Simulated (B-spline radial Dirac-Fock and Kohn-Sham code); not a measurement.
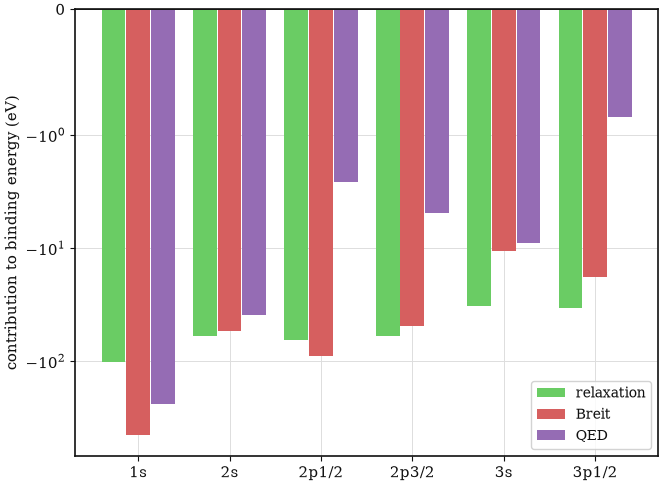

**Figure.** Bars give the relaxation, Breit and QED contributions (eV) to the binding energies of the deepest subshells, counted from the Koopmans value, on an axis that is logarithmic beyond ±1 eV. System: thorium in charge state +4 (Th⁴⁺) in the configuration [Rn], inside a Watson sphere of charge −4 and radius 2.4 Å that stands in for a crystal. Computed with a B-spline radial atomic code: Dirac–Fock ΔSCF (average of configuration, Fermi nucleus, Breit and QED terms, no correlation).

Summarise the result.

For 1s (bound by 109.66 keV) relaxation contributes −101 eV, the Breit interaction −444 eV and QED −237 eV, so Breit is the largest correction there. For 3p1/2 the three are −34.1 eV, −18 eV and −0.86 eV. Relaxation is largest in size for 1s.
